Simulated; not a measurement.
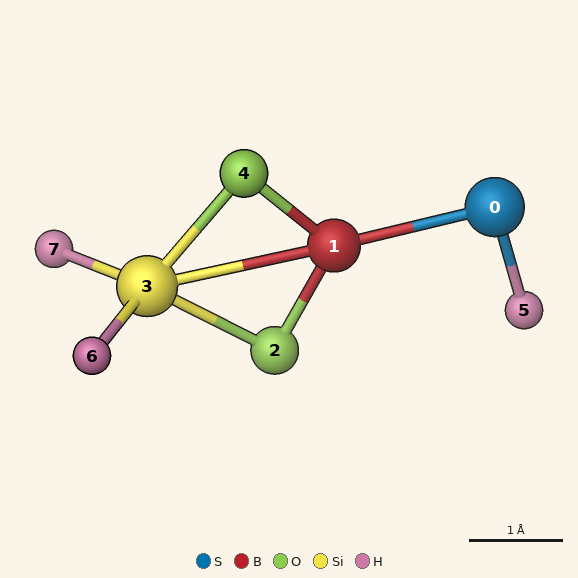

Starting geometry of the run. Atoms are numbered from 0, in the order of the input.

Input file:

```yaml
crystal:
  periodic: [false, false, false]
  atoms:
    - {symbol: S, position_ang: [-0.741373, 2.201213, 0.979486]}
    - {symbol: B, position_ang: [-0.227348, 0.593519, 0.366847]}
    - {symbol: O, position_ang: [0.247026, 0.271723, -0.907137]}
    - {symbol: Si, position_ang: [0.357322, -1.288775, -0.296990]}
    - {symbol: O, position_ang: [-0.233747, -0.588973, 1.107947]}
    - {symbol: H, position_ang: [-0.489068, 2.824841, -0.182634]}
    - {symbol: H, position_ang: [1.736145, -1.809688, -0.191740]}
    - {symbol: H, position_ang: [-0.556756, -2.261060, -0.931579]}
basis:
  gaussian: {orbitals: def2-SVP}
hamiltonian: {xc: {name: r2SCAN}}
md: {timestep: 0.5 fs, n_steps: 20, ensemble: nve, temperature: 300, initial_velocities: maxwell_boltzmann, seed: 701}
```

Command:

```sh
dft run in.yaml --threads 2 --pin off --events-out ev --progress --plain --max-ram 4352MiB
```

Output (its end):

```
mean field -23523.13339713 eV, -864.4592077921 hartree, gradient 1.1e-5 eV, S^2 0.000000; 1 other end points of the search recorded, 0 dependent functions left out
the calculation of the forces begins
reference -23523.13340636 eV, -864.4592081314 hartree; 27, 27 occupied and 66, 66 virtual orbitals, 1015 factors
md step    20: t =    10.00 fs  T =    68.4 K  F+E_penalty+E_count = -23523.13339713 eV  E_kin = 0.053033 eV  conserved = -23523.08036379 eV  (29 SCF iters)
Total energy: -23523.13340636 eV, -864.4592081314 hartree
Atom 0 at    -0.741255     2.217635     0.984092 Å, force    -0.159934    -0.798626     1.386894 eV/Å
Atom 1 at    -0.198412     0.614148     0.362332 Å, force    -0.548238    -0.998853     0.382340 eV/Å
Atom 2 at     0.230224     0.297004    -0.933622 Å, force    -0.060934    -0.619871     0.912348 eV/Å
Atom 3 at     0.371191    -1.325668    -0.306970 Å, force     0.967292     1.458804     0.758192 eV/Å
Atom 4 at    -0.275300    -0.595938     1.152025 Å, force     0.851684     0.447594    -1.928188 eV/Å
Atom 5 at    -0.495040     2.790412    -0.150832 Å, force     0.301874     0.869708    -1.482182 eV/Å
Atom 6 at     1.854278    -1.716499    -0.289336 Å, force    -0.855707     0.074653     0.174392 eV/Å
Atom 7 at    -0.443185    -2.326153    -0.965039 Å, force    -0.496037    -0.433410    -0.203796 eV/Å
Dipole moment:     0.147005    -0.307619    -0.323058 e Å
```

The calculation finished and met its thresholds.

Timing: the calculation behind this (8 atoms in its input) took 76 s on 2 threads of Arm Neoverse V1. The host was shared, so the time is rough. The program was a development build.
